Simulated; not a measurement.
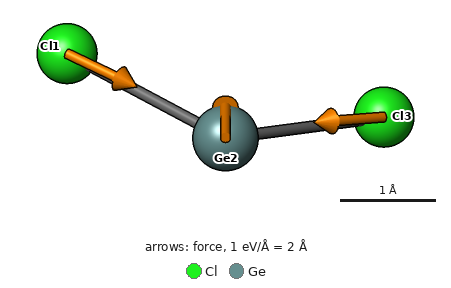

Starting geometry of GeCl₂ with the computed forces as orange arrows. The picture is a ball-and-stick view, seen from a free direction.

The start comes from PBE-D4/def2-SVP.

Theory: RKS PBE0-D4/def2-TZVP. (force threshold 0.005 eV/Å; at most 150 steps)

What follows when this structure is relaxed?

It isn't relaxed: the largest force vector, on Ge2, is 0.53 eV/Å. The final displacements follow the starting forces only in part (cosine between the two patterns 0.73). The largest moves after the best rigid fit, 0.035 Å, are those of Cl1 and Cl3. Largest moves by element: Cl 0.035 Å, Ge 0.005 Å. Among the contacts that change: Cl1–Ge2 2.214 → 2.182 Å. After 2 accepted moves (3 points after the start) the energy has fallen by 1.53 kJ/mol. Largest force component: 0.47 eV/Å at the start, under 0.0001 eV/Å at the end. The line search rejected the trial step at point 2 of the run, counted from 0.

Timing: the PBE0-D4/def2-TZVP relaxation behind this (3 atoms in its input) took 6 s on 4 threads of Arm Neoverse V1. The command was `dft run in.yaml --threads 4 --pin off --events-out ev --progress --plain --max-ram 10444MiB`. The host was shared, so the time is rough. The program was a development build.
